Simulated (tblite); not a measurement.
C₄H₉ClSi: geometry relaxation

The run: geometry relaxation of C₄H₉ClSi. Method and program: GFN2-xTB geometry optimisation, gas phase (tblite 0.8.0).

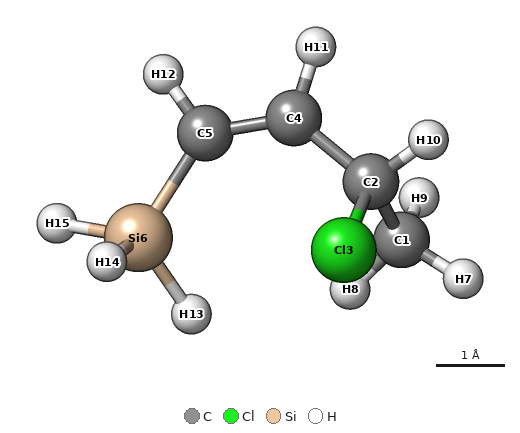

Fig. 1: The structure as given in the input (ball-and-stick view, seen at a tilt; atoms are numbered from 1 in the order of the input).

Key numbers

```tsv
quantity	value
outcome	converged
total energy	−527.9305 eV
hardware	1 CPU thread, shared host
wall time	1.9 s
peak memory	1.1 GiB
```

Input
```
{"job": {"xc": "GFN2-xTB", "basis": "xTB", "kind": "relax"}, "charge": 0, "multiplicity": 1}
C     -1.738000     0.799500    -0.293400
C     -1.301700    -0.527500     0.278000
Cl    -1.001800    -0.402500     2.045000
C     -0.118100    -1.133600    -0.440500
C      1.184000    -0.806200    -0.454500
Si     2.108200     0.542500     0.357400
H     -2.675100     1.140000     0.178400
H     -0.995800     1.595800    -0.146900
H     -1.934700     0.710700    -1.366300
H     -2.136300    -1.236800     0.198100
H     -0.400000    -2.009400    -1.036200
H      1.844800    -1.418000    -1.067000
H      1.309800     1.794100     0.403300
H      2.501300     0.144200     1.733000
H      3.349200     0.815300    -0.410200
```

The first line tells a small driver script what to run in tblite; the rest is the geometry in Å.

Command:
```bash
OMP_NUM_THREADS=1 python <driver script> task.json out
```

Log
```
step      E/eV     max force
  0    -527.73027    1.910
  1    -527.79394    0.987
  2    -527.80975    0.395
  3    -527.81765    0.257
  4    -527.82855    0.235
  5    -527.83350    0.212
  6    -527.84173    0.249
  7    -527.84696    0.211
  8    -527.85211    0.225
  9    -527.85637    0.169
 10    -527.86085    0.188
 11    -527.86529    0.200
 12    -527.86970    0.180
 13    -527.87376    0.175
 14    -527.87737    0.153
 15    -527.88037    0.122
 16    -527.88279    0.108
 17    -527.88485    0.119
 18    -527.88696    0.124
 19    -527.88960    0.135
 20    -527.89293    0.149
 21    -527.89648    0.151
 22    -527.89959    0.115
 23    -527.90203    0.118
 24    -527.90398    0.104
 25    -527.90550    0.107
 26    -527.90662    0.081
 27    -527.90768    0.086
 28    -527.90902    0.101
 29    -527.91058    0.115
 30    -527.91193    0.098
 31    -527.91287    0.064
 32    -527.91359    0.067
 33    -527.91435    0.087
 34    -527.91514    0.095
 35    -527.91581    0.059
 36    -527.91642    0.073
 37    -527.91714    0.081
 38    -527.91810    0.108
 39    -527.91919    0.110
 40    -527.92022    0.074
 41    -527.92120    0.088
 42    -527.92230    0.094
 43    -527.92363    0.118
 44    -527.92504    0.105
 45    -527.92623    0.070
 46    -527.92707    0.067
 47    -527.92764    0.059
 48    -527.92813    0.070
 49    -527.92856    0.053
 50    -527.92895    0.030
 51    -527.92895    0.030
 52    -527.92904    0.026
 53    -527.92915    0.030
 54    -527.92919    0.018
 55    -527.92924    0.024
 56    -527.92929    0.018
 57    -527.92931    0.013
 58    -527.92935    0.013
 59    -527.92938    0.013
 60    -527.92941    0.014
 61    -527.92943    0.015
 62    -527.92946    0.015
 63    -527.92950    0.019
 64    -527.92954    0.021
 65    -527.92958    0.018
 66    -527.92963    0.019
 67    -527.92969    0.028
 68    -527.92975    0.025
 69    -527.92980    0.018
 70    -527.92985    0.016
 71    -527.92990    0.019
 72    -527.92996    0.023
 73    -527.93000    0.015
 74    -527.93002    0.012
 75    -527.93004    0.013
 76    -527.93006    0.013
 77    -527.93008    0.014
 78    -527.93011    0.013
 79    -527.93014    0.015
 80    -527.93017    0.014
 81    -527.93019    0.014
 82    -527.93021    0.013
 83    -527.93023    0.012
 84    -527.93026    0.013
 85    -527.93027    0.010
 86    -527.93029    0.011
 87    -527.93030    0.010
 88    -527.93031    0.008
 89    -527.93032    0.010
 90    -527.93033    0.007
 91    -527.93034    0.007
 92    -527.93035    0.008
 93    -527.93035    0.008
 94    -527.93036    0.007
 95    -527.93036    0.009
 96    -527.93037    0.009
 97    -527.93038    0.009
 98    -527.93039    0.009
 99    -527.93040    0.010
100    -527.93041    0.012
101    -527.93042    0.013
102    -527.93043    0.008
103    -527.93043    0.005
104    -527.93044    0.005
105    -527.93044    0.006
106    -527.93044    0.008
107    -527.93045    0.007
108    -527.93045    0.005
109    -527.93046    0.005
110    -527.93046    0.006
111    -527.93046    0.006
112    -527.93047    0.005
113    -527.93047    0.004
114    -527.93047    0.004
115    -527.93047    0.005
116    -527.93048    0.006
117    -527.93048    0.004
118    -527.93048    0.004
```

Trajectory as extended XYZ (Å, eV, eV/Å), 12 frames, from step=0 to step=118
```
15
Properties=species:S:1:pos:R:3:forces:R:3 step=0 energy=-527.73027
C    -1.7380    0.7995   -0.2934   -0.3630   0.8830   0.0030
C    -1.3017   -0.5275    0.2780    0.2870  -0.4620  -0.2880
Cl   -1.0018   -0.4025    2.0450    0.1760   0.1540  -0.0420
C    -0.1181   -1.1336   -0.4405    0.6030  -0.3510  -0.2470
C     1.1840   -0.8062   -0.4545   -1.2620  -0.8470  -0.5270
Si    2.1082    0.5425    0.3574    0.6910   1.4180   1.0770
H    -2.6751    1.1400    0.1784    0.3620  -0.1970  -0.0910
H    -0.9958    1.5958   -0.1469   -0.1110  -0.3930  -0.0240
H    -1.9347    0.7107   -1.3663    0.1260  -0.1020   0.1670
H    -2.1363   -1.2368    0.1981    0.0830   0.0680   0.0250
H    -0.4000   -2.0094   -1.0362   -0.0520   0.2390   0.1670
H     1.8448   -1.4180   -1.0670   -0.3410  -0.1350  -0.0010
H     1.3098    1.7941    0.4033    0.2070  -0.2720   0.0100
H     2.5013    0.1442    1.7330   -0.1200   0.0880  -0.3240
H     3.3492    0.8153   -0.4102   -0.2870  -0.0910   0.0970
15
Properties=species:S:1:pos:R:3:forces:R:3 step=10 energy=-527.86085
C    -1.7236    0.8025   -0.3058   -0.0130  -0.0200   0.0080
C    -1.2875   -0.5428    0.2498    0.0270  -0.0050  -0.0350
Cl   -0.8833   -0.3361    1.9897    0.0490   0.0010   0.0180
C    -0.1375   -1.1598   -0.4747    0.1750  -0.0680   0.0010
C     1.1419   -0.8070   -0.4719    0.0660   0.0570   0.0420
Si    2.0731    0.5808    0.4128    0.0110   0.0120  -0.0100
H    -2.6337    1.1123    0.1984   -0.0600   0.1160  -0.0240
H    -0.9557    1.5525   -0.1442    0.0190  -0.0050  -0.0490
H    -1.9167    0.7102   -1.3729   -0.0040   0.0180   0.0070
H    -2.1283   -1.2413    0.2104   -0.0330   0.0320   0.1500
H    -0.4227   -2.0298   -1.0505   -0.0970  -0.0900  -0.1130
H     1.7822   -1.4424   -1.0742    0.0640   0.0550  -0.0100
H     1.3177    1.8395    0.4448    0.0080  -0.1000   0.0440
H     2.4816    0.1596    1.7574   -0.1070   0.0150  -0.0760
H     3.2880    0.8098   -0.3910   -0.1040  -0.0160   0.0470
15
Properties=species:S:1:pos:R:3:forces:R:3 step=21 energy=-527.89648
C    -1.6941    0.7956   -0.3251   -0.0320  -0.0210   0.0400
C    -1.2529   -0.5363    0.2626    0.1150  -0.0880   0.0440
Cl   -0.7230   -0.2758    1.9649   -0.0030   0.0570  -0.0560
C    -0.1416   -1.1819   -0.5118    0.0580  -0.0400   0.0510
C     1.1357   -0.8224   -0.4960    0.0610   0.0190  -0.0260
Si    2.0095    0.5723    0.4438   -0.0520  -0.0940  -0.0590
H    -2.5839    1.1538    0.1839   -0.0490   0.0300   0.0320
H    -0.9067    1.5349   -0.2088   -0.0120  -0.0280  -0.0930
H    -1.9204    0.6734   -1.3829    0.0250  -0.0070   0.0150
H    -2.0988   -1.2256    0.3405   -0.0020   0.0460  -0.0580
H    -0.4619   -2.0317   -1.1122    0.0090   0.1180   0.0410
H     1.8115   -1.4125   -1.1105   -0.1140   0.0460   0.0240
H     1.2414    1.8212    0.5106    0.0300  -0.0760  -0.0090
H     2.3680    0.1276    1.7911    0.0190   0.0050  -0.0590
H     3.2129    0.8154   -0.3720   -0.0530   0.0340   0.1140
15
Properties=species:S:1:pos:R:3:forces:R:3 step=32 energy=-527.91359
C    -1.6906    0.7852   -0.3360   -0.0060  -0.0330  -0.0140
C    -1.2235   -0.5255    0.2872   -0.0280   0.0290  -0.0050
Cl   -0.6751   -0.2036    1.9676   -0.0020  -0.0150  -0.0580
C    -0.1326   -1.1780   -0.5077   -0.0340   0.0330   0.0210
C     1.1476   -0.8335   -0.5143   -0.0460   0.0470  -0.0110
Si    1.9938    0.5438    0.4638    0.0140  -0.0050   0.0150
H    -2.5614    1.1699    0.1916    0.0400  -0.0100  -0.0120
H    -0.8970    1.5268   -0.2990   -0.0380  -0.0320  -0.0250
H    -1.9539    0.6096   -1.3777   -0.0330   0.0130   0.0100
H    -2.0729   -1.2088    0.3822    0.0390  -0.0030   0.0310
H    -0.4901   -1.9893   -1.1350    0.0260   0.0180   0.0110
H     1.7935   -1.4009   -1.1735    0.0170   0.0050   0.0280
H     1.1901    1.7679    0.5233    0.0320  -0.0270   0.0240
H     2.3583    0.0784    1.7995    0.0040  -0.0060  -0.0070
H     3.2094    0.8658   -0.2940    0.0140  -0.0150  -0.0070
15
Properties=species:S:1:pos:R:3:forces:R:3 step=42 energy=-527.92230
C    -1.7269    0.7709   -0.3580    0.0330  -0.0280  -0.0200
C    -1.2290   -0.5192    0.2872   -0.0330   0.0700  -0.0070
Cl   -0.6539   -0.1536    1.9492   -0.0290  -0.0030  -0.0320
C    -0.1341   -1.1548   -0.5124    0.0010   0.0170   0.0330
C     1.1447   -0.8055   -0.5164   -0.0140  -0.0220   0.0260
Si    2.0216    0.5334    0.4855   -0.0050   0.0220   0.0250
H    -2.5621    1.1882    0.2034    0.0830  -0.0290  -0.0320
H    -0.9165    1.4951   -0.3969   -0.0610   0.0180   0.0250
H    -2.0481    0.5717   -1.3804   -0.0340  -0.0460   0.0690
H    -2.0572   -1.2230    0.4167    0.0290   0.0300  -0.0090
H    -0.4842   -1.9624   -1.1463   -0.0030  -0.0030  -0.0300
H     1.7887   -1.3735   -1.1738    0.0500  -0.0200  -0.0470
H     1.2160    1.7516    0.5754    0.0410   0.0270   0.0160
H     2.3909    0.0271    1.8063   -0.0080  -0.0020  -0.0190
H     3.2458    0.8619   -0.2614   -0.0480  -0.0290   0.0020
15
Properties=species:S:1:pos:R:3:forces:R:3 step=53 energy=-527.92915
C    -1.7544    0.7558   -0.3792   -0.0040   0.0080   0.0000
C    -1.2227   -0.5058    0.2873    0.0100  -0.0110  -0.0090
Cl   -0.6417   -0.1002    1.9336    0.0000   0.0010   0.0100
C    -0.1280   -1.1362   -0.5169    0.0290   0.0030  -0.0070
C     1.1524   -0.7935   -0.5116   -0.0170  -0.0110  -0.0030
Si    2.0331    0.5248    0.5148    0.0010  -0.0140  -0.0030
H    -2.5480    1.1997    0.2168   -0.0060  -0.0070   0.0100
H    -0.9538    1.4808   -0.4991   -0.0010   0.0030  -0.0100
H    -2.1499    0.5052   -1.3617    0.0010   0.0010  -0.0030
H    -2.0362   -1.2211    0.4369   -0.0020  -0.0050   0.0040
H    -0.4811   -1.9275   -1.1709   -0.0090   0.0130   0.0010
H     1.7989   -1.3474   -1.1820   -0.0070   0.0020   0.0040
H     1.2660    1.7640    0.6385    0.0090   0.0040  -0.0030
H     2.4083   -0.0265    1.8145   -0.0080   0.0080   0.0160
H     3.2528    0.8359   -0.2429    0.0060   0.0040  -0.0060
15
Properties=species:S:1:pos:R:3:forces:R:3 step=64 energy=-527.92954
C    -1.7566    0.7545   -0.3785   -0.0070   0.0070   0.0050
C    -1.2203   -0.5058    0.2874   -0.0040  -0.0010  -0.0070
Cl   -0.6412   -0.0993    1.9339    0.0060   0.0030   0.0030
C    -0.1265   -1.1338   -0.5191   -0.0080  -0.0050  -0.0020
C     1.1550   -0.7975   -0.5106    0.0100   0.0100  -0.0020
Si    2.0361    0.5209    0.5157   -0.0020   0.0030   0.0030
H    -2.5492    1.1953    0.2204   -0.0170   0.0000   0.0120
H    -0.9593    1.4826   -0.5002    0.0060  -0.0010  -0.0130
H    -2.1551    0.5029   -1.3597    0.0060   0.0020  -0.0020
H    -2.0327   -1.2224    0.4369    0.0000  -0.0070   0.0050
H    -0.4847   -1.9180   -1.1785    0.0000  -0.0020  -0.0050
H     1.7987   -1.3503   -1.1843    0.0020   0.0030   0.0050
H     1.2748    1.7646    0.6325   -0.0050   0.0010  -0.0080
H     2.4003   -0.0166    1.8244    0.0040  -0.0030   0.0020
H     3.2563    0.8308   -0.2422    0.0090  -0.0100   0.0030
15
Properties=species:S:1:pos:R:3:forces:R:3 step=75 energy=-527.93004
C    -1.7670    0.7523   -0.3754   -0.0030   0.0040   0.0000
C    -1.2185   -0.5052    0.2862   -0.0040   0.0050   0.0040
Cl   -0.6318   -0.0947    1.9294   -0.0010   0.0040  -0.0050
C    -0.1253   -1.1263   -0.5261    0.0050  -0.0040   0.0060
C     1.1580   -0.7967   -0.5089   -0.0050  -0.0040  -0.0040
Si    2.0408    0.5177    0.5200    0.0070   0.0040   0.0030
H    -2.5584    1.1879    0.2295   -0.0040  -0.0010   0.0000
H    -0.9739    1.4844   -0.5034    0.0000   0.0000   0.0000
H    -2.1694    0.4996   -1.3548   -0.0020  -0.0030   0.0030
H    -2.0243   -1.2282    0.4417   -0.0010   0.0010  -0.0020
H    -0.4853   -1.9008   -1.1958    0.0010  -0.0070   0.0010
H     1.8018   -1.3478   -1.1833    0.0040   0.0000  -0.0120
H     1.2841    1.7668    0.6069    0.0040   0.0040  -0.0010
H     2.3905   -0.0027    1.8394   -0.0030  -0.0060   0.0000
H     3.2742    0.8018   -0.2273    0.0030   0.0030   0.0060
15
Properties=species:S:1:pos:R:3:forces:R:3 step=85 energy=-527.93027
C    -1.7740    0.7505   -0.3745    0.0010   0.0010  -0.0050
C    -1.2169   -0.5039    0.2862   -0.0040   0.0040   0.0060
Cl   -0.6283   -0.0857    1.9265   -0.0010  -0.0020  -0.0030
C    -0.1235   -1.1237   -0.5275    0.0020   0.0030   0.0040
C     1.1599   -0.7939   -0.5129   -0.0080  -0.0020  -0.0030
Si    2.0454    0.5149    0.5212    0.0060   0.0060   0.0000
H    -2.5652    1.1821    0.2340    0.0030  -0.0030  -0.0050
H    -0.9854    1.4866   -0.5063    0.0010   0.0010   0.0010
H    -2.1795    0.4954   -1.3518   -0.0030  -0.0040  -0.0010
H    -2.0204   -1.2290    0.4443    0.0040  -0.0050   0.0050
H    -0.4838   -1.8988   -1.1967   -0.0020   0.0030  -0.0010
H     1.8015   -1.3423   -1.1917    0.0040  -0.0020  -0.0030
H     1.2967    1.7695    0.5933   -0.0040   0.0070   0.0060
H     2.3798   -0.0050    1.8446   -0.0030  -0.0050   0.0020
H     3.2895    0.7913   -0.2106    0.0040  -0.0040  -0.0030
15
Properties=species:S:1:pos:R:3:forces:R:3 step=96 energy=-527.93037
C    -1.7775    0.7483   -0.3754    0.0020  -0.0010   0.0000
C    -1.2161   -0.5028    0.2881    0.0000  -0.0020  -0.0030
Cl   -0.6267   -0.0802    1.9266   -0.0010   0.0030  -0.0020
C    -0.1228   -1.1208   -0.5273   -0.0060   0.0010  -0.0020
C     1.1603   -0.7906   -0.5152    0.0010   0.0020  -0.0020
Si    2.0483    0.5154    0.5212   -0.0050  -0.0060   0.0010
H    -2.5692    1.1797    0.2325    0.0010  -0.0010  -0.0010
H    -0.9905    1.4859   -0.5094    0.0000   0.0020  -0.0010
H    -2.1836    0.4898   -1.3516    0.0010  -0.0040   0.0010
H    -2.0163   -1.2309    0.4489   -0.0010   0.0000   0.0030
H    -0.4848   -1.8944   -1.1975    0.0030   0.0020   0.0010
H     1.8011   -1.3381   -1.1960   -0.0030   0.0020   0.0010
H     1.3039    1.7729    0.5936    0.0010   0.0030   0.0000
H     2.3722   -0.0096    1.8449    0.0060  -0.0020   0.0070
H     3.2972    0.7835   -0.2052    0.0020   0.0020  -0.0030
15
Properties=species:S:1:pos:R:3:forces:R:3 step=107 energy=-527.93045
C    -1.7811    0.7452   -0.3777    0.0010   0.0000   0.0020
C    -1.2161   -0.5019    0.2902    0.0000  -0.0020  -0.0040
Cl   -0.6238   -0.0717    1.9253   -0.0010   0.0020   0.0000
C    -0.1236   -1.1180   -0.5272   -0.0030   0.0010  -0.0020
C     1.1593   -0.7872   -0.5158    0.0070   0.0020  -0.0010
Si    2.0508    0.5133    0.5248   -0.0040  -0.0040  -0.0020
H    -2.5736    1.1768    0.2286   -0.0030   0.0000  -0.0010
H    -0.9959    1.4841   -0.5144    0.0000   0.0020  -0.0020
H    -2.1862    0.4814   -1.3529   -0.0010   0.0000   0.0020
H    -2.0140   -1.2314    0.4556   -0.0020  -0.0010   0.0010
H    -0.4861   -1.8885   -1.2009   -0.0010   0.0030   0.0030
H     1.7982   -1.3312   -1.2011    0.0020   0.0000   0.0030
H     1.3125    1.7746    0.5978    0.0000  -0.0030   0.0020
H     2.3744   -0.0150    1.8477    0.0020   0.0000   0.0000
H     3.3006    0.7775   -0.2019    0.0030   0.0020  -0.0010
15
Properties=species:S:1:pos:R:3:forces:R:3 step=118 energy=-527.93048
C    -1.7843    0.7442   -0.3790    0.0010   0.0010   0.0000
C    -1.2157   -0.5004    0.2904   -0.0010   0.0000   0.0000
Cl   -0.6233   -0.0663    1.9245    0.0010  -0.0010  -0.0030
C    -0.1233   -1.1159   -0.5278    0.0020   0.0010   0.0020
C     1.1601   -0.7867   -0.5159    0.0000  -0.0010   0.0020
Si    2.0535    0.5113    0.5259    0.0000   0.0010   0.0010
H    -2.5776    1.1753    0.2269    0.0000  -0.0020   0.0000
H    -1.0009    1.4848   -0.5177    0.0000   0.0020  -0.0020
H    -2.1895    0.4775   -1.3534   -0.0010   0.0010   0.0010
H    -2.0121   -1.2312    0.4580   -0.0010  -0.0020   0.0000
H    -0.4873   -1.8850   -1.2022    0.0030   0.0020   0.0010
H     1.7988   -1.3308   -1.2013   -0.0010  -0.0010   0.0000
H     1.3151    1.7722    0.6020    0.0010   0.0000  -0.0010
H     2.3785   -0.0183    1.8482   -0.0010  -0.0020  -0.0020
H     3.3034    0.7770   -0.2007   -0.0030  -0.0010   0.0000
```

Hardware used: one thread of Intel Xeon at 2.5 GHz. The machine was shared with other jobs.
